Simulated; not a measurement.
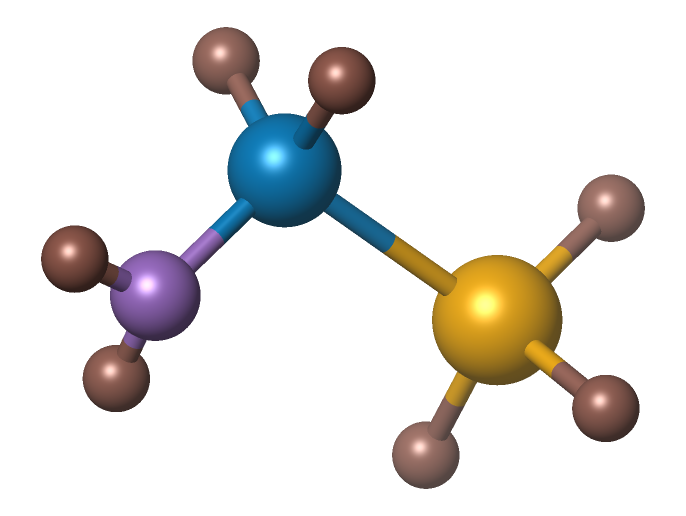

Rendered structure (ball-and-stick style). Colours: nitrogen purple, silicon blue, tin orange, hydrogen brown.

The geometry was computed by an optimisation with PBE0-D4/def2-TZVP.

**Which formula does it have?**

H7NSiSn, 10 atoms: 7 hydrogen, 1 nitrogen, 1 silicon and 1 tin.

**Give the symmetry (Schoenflies symbol).**

C1.

**How many sets of symmetry-equivalent atoms are there?**

10: 1 N, 1 Si, 1 Sn, 1 H, 1 H, 1 H, 1 H, 1 H, 1 H, 1 H.

**Name functional groups in it.**

Among them: Si–H bond, Si–N bond.

**What is its SMILES?**

N[SiH2][SnH3]

The parts below concern this one geometry. Atoms keep their numbers from picture to picture.

### Shape

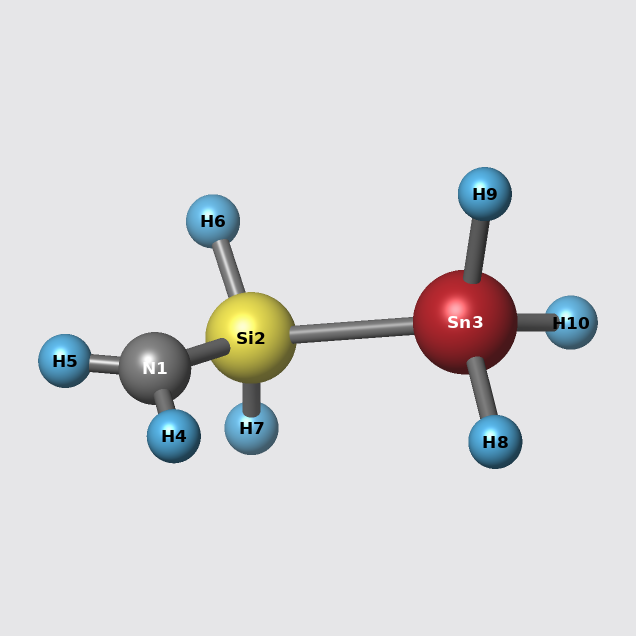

The atoms are numbered.

Estimate the angles Si2–N1–H4, Si2–N1–H5, N1–Si2–Sn3, N1–Si2–H6, N1–Si2–H7, Sn3–Si2–H6, Sn3–Si2–H7, Si2–Sn3–H8, Si2–Sn3–H9, Si2–Sn3–H10.

| angle | degrees |
| --- | --- |
| Si2–N1–H4 | 119.8 |
| Si2–N1–H5 | 119.5 |
| N1–Si2–Sn3 | 108.1 |
| N1–Si2–H6 | 107.5 |
| N1–Si2–H7 | 115.7 |
| Sn3–Si2–H6 | 110.6 |
| Sn3–Si2–H7 | 108.4 |
| Si2–Sn3–H8 | 110.3 |
| Si2–Sn3–H9 | 111.9 |
| Si2–Sn3–H10 | 111.7 |

### Levels of theory compared

Program: an electronic-structure code.

At this fixed geometry, give HOMO energy (eV), HOMO–LUMO gap (eV), dipole (D) at these levels: B3LYP-D4/def2-TZVPP; PBE-D4/def2-TZVPP; r2SCAN-D4/def2-TZVPP; ωB97M-V/def2-TZVPP.

```tsv
level	HOMO energy (eV)	HOMO–LUMO gap (eV)	dipole (D)
B3LYP-D4/def2-TZVPP	−7.08	6.60	1.77
PBE-D4/def2-TZVPP	−6.01	4.96	1.75
r2SCAN-D4/def2-TZVPP	−6.30	5.59	1.78
ωB97M-V/def2-TZVPP	−9.41	10.70	1.76
```

### Charges

The questions are on Mulliken charges. Level of theory: RKS r2SCAN-D4/def2-TZVPP, core potentials on Sn.

List the Mulliken charges.

| atom | value (e) |
| --- | --- |
| N1 | −0.44 |
| Si2 | 0.28 |
| Sn3 | 0.41 |
| H4 | 0.16 |
| H5 | 0.15 |
| H6 | −0.08 |
| H7 | −0.11 |
| H8 | −0.13 |
| H9 | −0.12 |
| H10 | −0.12 |

### Vibrations

Harmonic vibrations computed with RKS PBE0-D4/def2-TZVP, core potentials on Sn at a stationary point of the same level.

**List the wavenumbers.**

24 modes: 60, 129, 196, 302, 319, 388, 397, 524, 667, 685, 732, 733, 789, 854, 914, 964, 1584, 1919, 1932, 1937, 2159, 2216, 3595, 3689 cm⁻¹.

Mulliken values depend strongly on the basis set and can even reverse the polarity of a bond.

Wall time of the runs with 10 atoms in the input: PBE-D4/def2-TZVPP single point, 4 s; B3LYP-D4/def2-TZVPP single point, 7 s; r2SCAN-D4/def2-TZVPP single point, 8 s; wB97M-V/def2-TZVPP single point, 20 s; PBE0-D4/def2-TZVP relaxation, 74 s; PBE0-D4/def2-TZVP vibrational analysis, 3.2 min. They ran on 2 threads of Arm Neoverse V1. Launch command: `dft run in.yaml --threads 2 --pin off --events-out ev --progress --plain --max-ram 4352MiB`. This isn't a like-for-like benchmark. The hosts were shared, so the times are rough. The program was a development build.
